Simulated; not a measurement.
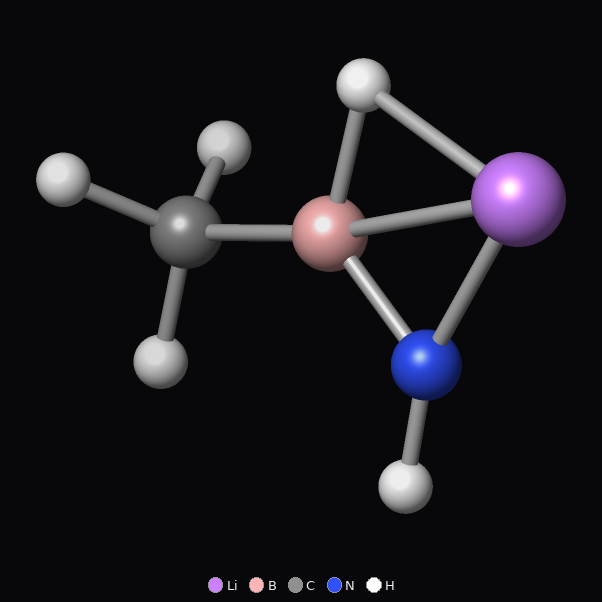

Computed geometry: PBE0-D4/def2-TZVP optimisation. No frequency run is at hand to confirm it as a minimum. Method: RKS PBE0-D4/def2-TZVPP.

Predict the main results.

The species is CH5BLiN.
- HOMO energy (Kohn–Sham orbital): −6.83 eV
- LUMO energy (Kohn–Sham orbital): −0.75 eV
- HOMO–LUMO gap: 6.08 eV
- dispersion correction: −10.3 kJ/mol

Run time: a run of the PBE0-D4/def2-TZVPP calculation behind this (9 atoms in its input) took 4.5 s (wall time) on 2 threads of Intel Xeon at 2.5 GHz. The host was shared with other jobs. The program was a development build.
